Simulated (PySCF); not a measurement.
## Electronic structure of C6H16O3Si (SiH(OEt)3) in real space

```tsv
atom	x (Å)	y (Å)	z (Å)
Si	0.0179	0.0240	0.7018
H	0.1178	0.0315	2.1890
O	1.5127	0.1839	0.0292
C	2.3581	1.3035	0.1599
C	3.6673	1.0272	-0.5395
H	1.8689	2.1935	-0.2759
H	2.5386	1.5273	1.2295
H	4.3415	1.8935	-0.4623
H	4.1670	0.1546	-0.0927
H	3.4933	0.8126	-1.6043
O	-0.9277	1.2656	0.1794
C	-2.3239	1.3711	0.3432
C	-2.8223	2.5974	-0.3837
H	-2.8169	0.4634	-0.0493
H	-2.5785	1.4381	1.4187
H	-3.9116	2.7028	-0.2689
H	-2.3400	3.5032	0.0132
H	-2.5876	2.5282	-1.4562
O	-0.6406	-1.3849	0.1640
C	-0.0308	-2.6550	0.2072
C	-0.9148	-3.6597	-0.4928
H	0.9609	-2.6112	-0.2778
H	0.1366	-2.9631	1.2573
H	-0.4540	-4.6589	-0.4809
H	-1.8961	-3.7213	0.0010
H	-1.0772	-3.3613	-1.5391
```

Geometry: PBE0-D3(BJ)/def2-SVP.

Theory: PySCF, PBE0/pcSseg-1, SCF density, gas phase, non-relativistic.

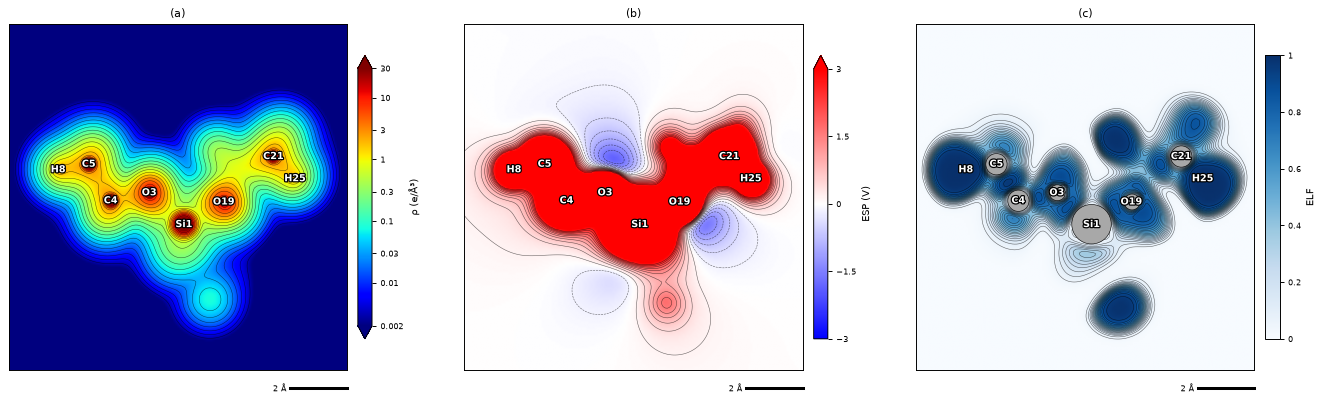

Figure 1. (a) total electron density; (b) electrostatic potential; (c) electron localisation function on the plane of atoms O3, C4 and C5. Grey discs cover the atomic cores in the ELF map.

**Interpret the plot.**

- The section cuts through Si, O, C and H sites.
- C–O (1.41 Å): ρ is about 2 e/Å³ halfway, with its minimum of 1.7 e/Å³ about 0.5 Å from C; the ELF peaks at about 0.90 between the atoms: a polar covalent bond.
- C–C (1.51 Å): ρ at the midpoint is about 1.7 e/Å³; the ELF peaks at about 0.95 between the atoms; localised, covalent bonding.
- Si–O (1.65 Å): ρ at the midpoint is about 1.1 e/Å³; the ELF peaks at about 0.85 between the atoms: a shared but strongly polarised pair.
- C–H (1.10 Å): ρ is about 1.9 e/Å³ halfway; the ELF climbs to about 1 towards the hydrogen, as it does in any bond to H (a covalent bond by its length).
- The ELF also peaks beside O19 and O3, away from the bonds: lone-pair regions.
- In this plane, outside the dense part of the molecule, the potential is most negative (−1.8 V) near O3.

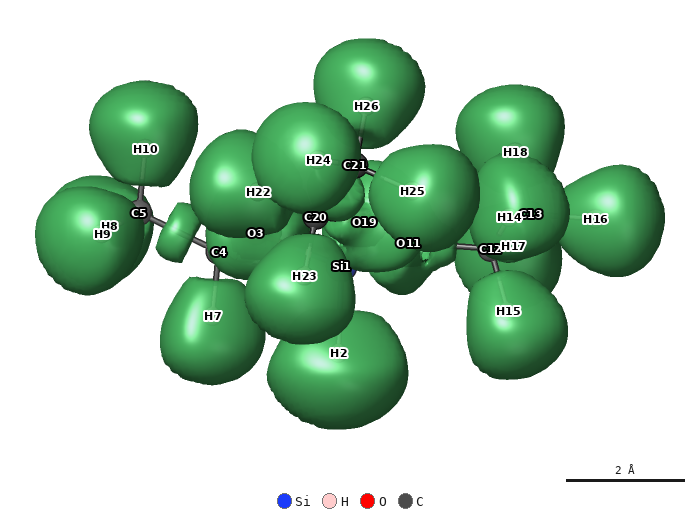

Figure 2. Isosurface of the ELF at 0.75 (green), seen from one side. Only the valence region is drawn (cores and ρ < 0.01 e/Å³ removed).

**Identify the bonds, lone pairs and shells in this picture.**

The surface consists of three regions between bonded C–C atoms (shared pairs), 16 regions around hydrogen nuclei and three regions on O in which the atom's valence shell and bonds are merged.

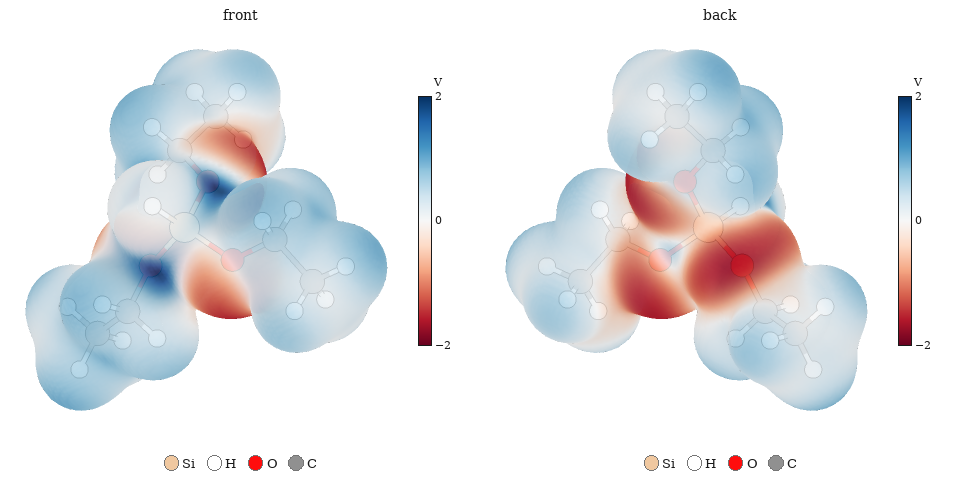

Figure 3. The molecular electrostatic potential painted on the density surface at 0.004 e/bohr³, seen from the front and from behind; the colour scale runs from red (negative) to blue (positive).

**Which sites attract a positive test charge, and which a negative one?**

A positive charge is drawn to the negative regions and a negative charge to the positive ones. The most negative region (about −1.6 V) lies over O3, O11 and O19, the most positive (about +1.7 V) over Si1.

**How polar is the molecule by this calculation?**

Its dipole moment is 0.76 D.

The PBE0/pcSseg-1 NMR shielding run behind this (26 atoms in its input) took 24 s of wall time on 2 threads of AMD EPYC 9R45, with a peak memory of 2.4 GiB. The host was shared with other jobs, which can slow a run.
